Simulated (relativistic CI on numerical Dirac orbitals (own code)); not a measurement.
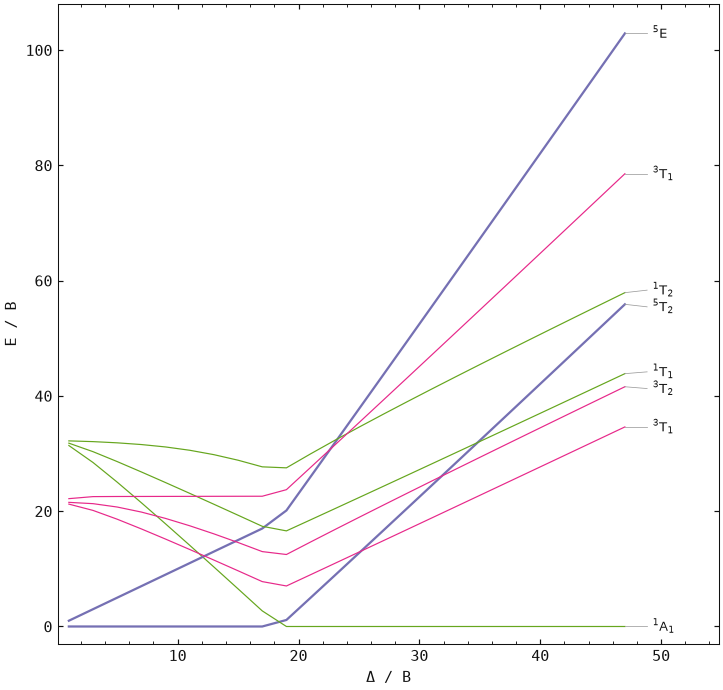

Term energies above the ground term against the cubic field splitting, with B = 920 cm⁻¹, C = 4,020 cm⁻¹. Parametric ligand-field model of a d shell (Racah B and C, crystal field, no spin-orbit coupling), computed by exact diagonalisation. Parity subscripts are left off.

**For which dⁿ configuration and site is this Tanabe–Sugano diagram drawn?**

d⁶ in an octahedral field (d⁴ in a tetrahedral field gives the same diagram). The ground state changes: ⁵T₂ from Δ/B = 1.00, then ¹A₁ from Δ/B = 19.0. This is a change of spin, from S = 2.0 to S = 0.0, between Δ/B = 17.0 and Δ/B = 19.0. At Δ/B = 23.0 the lowest spin-allowed transitions from ¹A₁ go to ¹T₁ at 18,800 cm⁻¹ (532 nm), ¹T₂ at 29,700 cm⁻¹ (337 nm) and ¹T₂ at 39,600 cm⁻¹ (252 nm).
